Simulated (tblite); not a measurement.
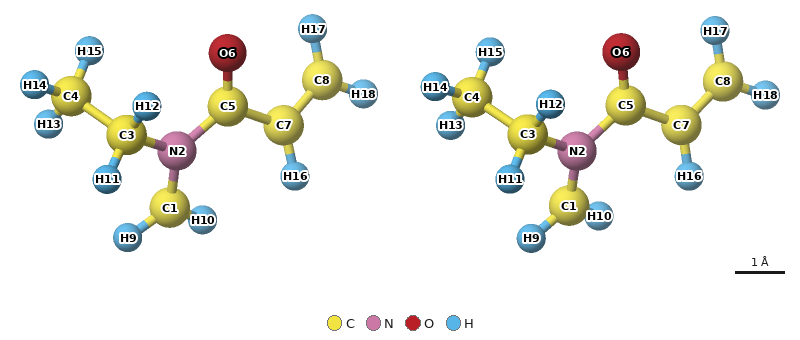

Two geometries of C₆H₁₀NO (multiplicity 2), drawn at one scale. One is the start of a relaxation, the other its converged end. The picture is a ball-and-stick view, seen at a tilt.

All numbers below come from GFN2-xTB geometry optimisation, gas phase (tblite 0.8.0). 

Which of the two is the end point?

The right one is the relaxed one. After 62 geometry steps the energy has fallen by 13.4 kJ/mol. The largest move after the best rigid fit is that of O6, 0.15 Å. By element the largest moves are O 0.15 Å, H 0.13 Å, C 0.09 Å, N 0.01 Å. Among the contacts that change: C1–N2 1.388 → 1.341 Å, C5–C7 1.494 → 1.464 Å, C3–C4 1.541 → 1.526 Å, C1–H9 1.086 → 1.072 Å. Among the angles between lasting bonds that change: O6–C5–C7 119.7° → 123.5°, N2–C5–O6 122.8° → 119.4°, H11–C3–H12 106.4° → 109.7°.

Run time: the GFN2-xTB geometry optimisation behind this (18 atoms in its input) took 0.32 s of wall time on one thread of Arm Neoverse V2, with a peak memory of 0.18 GiB. The host was shared with other jobs.
